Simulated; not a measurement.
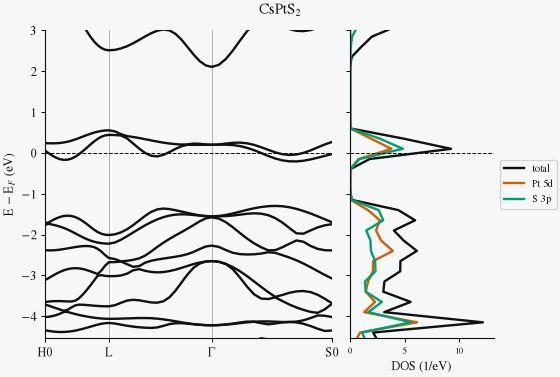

(Drawn from a calculation with the program.)

Band structure and density of states. Energies are counted from the Fermi level. The partial curves are projected on Löwdin-orthogonalised atomic shells; they sum to less than the total at higher energies, where shells without a projector contribute.

Input of the run:

```
crystal:
  lattice:
    - [1.971507, 3.414746, 0.0]
    - [-1.971507, 3.414746, 0.0]
    - [-1.971507, 1.138246, 7.674495]
  atoms:
    - { symbol: Cs, position: [0.0, 0.0, 0.0] }
    - { symbol: Pt, position: [0.5, 0.0, 0.5] }
    - { symbol: S, position: [0.2336, 0.5328, 0.7008] }
    - { symbol: S, position: [0.7664, 0.4672, 0.2992] }
  symmetry: { tolerance: 0.0003 }
kpoints:
  mp_grid: { grid: [10, 10, 5], shift: [0, 0, 0] }
  band_path:
    path:
      - [0.31866827, -0.36266346, -0.18133173]
      - [0.5, 0.0, 0.0]
      - [0.0, 0.0, 0.0]
      - [0.34066587, -0.34066587, -0.34066587]
    npoints: 17
magnetization:
  spin_polarized: false
scf:
  occupations: { method: fermi_dirac }
  lower_state_search: "off"
  max_iter: 200
hamiltonian:
  pseudopotentials: { kind: paw }
  xc: r2scan
basis:
  ecutwfc: 500
  fft_grid_basis: typed
output:
  forces: true
  stress: true
  eigenvalues: true
  bader: true
  populations: true
  elf: true
  write_potential: true
  volumetric_format: npy
  dos:
    e_range: [-12, 8]
    de: 0.05
    projected: { site_lists: { Cs: [Cs], Pt: [Pt], S: [S] } }
checkpoint:
  read: saved_state
```

Is there a gap at the Fermi level?

Answer. A metal: bands cross the Fermi level along this path.

What is the density of states at the Fermi level?

Answer. The density of states at the Fermi level isn't well fixed here: it changes fast, and within 0.3 eV it runs from 0.72 to 9.3 per eV and cell.

On which lines of the path do bands cross the Fermi level?

Answer. Bands cross the Fermi level on every line of the path.

Where is the tallest peak in the window, and which states make it?

Answer. The tallest peak in the window is at −4.2 eV; by projected weight it is Pt 5d (50 %) and S 3p (45 %).

Which levels at Γ lie nearest to the Fermi level?

Answer. At Γ the nearest levels lie 1.55 eV below and 0.20 eV above the Fermi level.

The structure was built from a prototype or by substitution, so it need not be a known phase. The atoms aren't at rest in this cell (largest force 3.1 eV/Å), so the relaxed material can differ. The cell is at −7 GPa in this functional. Spin-orbit coupling is left out, which matters for Pt. The run has no spin polarisation, and a density of states this high at the Fermi level may favour a magnetic state.

Time and hardware: the run behind this (4 atoms in its input) took 37 s of wall time on one thread (processor not recorded). The program was a development build.
